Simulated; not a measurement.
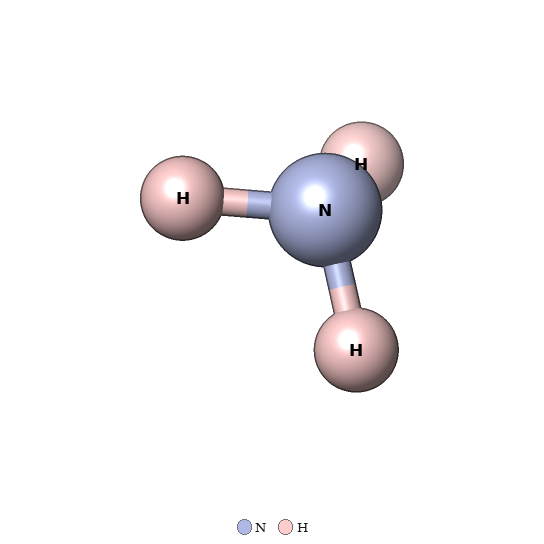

Computed geometry: PBE0-D4/def2-TZVP optimisation. Properties computed with RHF-CCSD(T), frozen core/def2-QZVPP.

Give the T1 diagnostic at this level.

Answer. 0.007.

A run of the CCSD(T)/def2-QZVPP calculation behind this (4 atoms in its input) needed 2.4 s of wall time on 4 threads of Arm Neoverse V2. The host was shared, and the program was a development build.
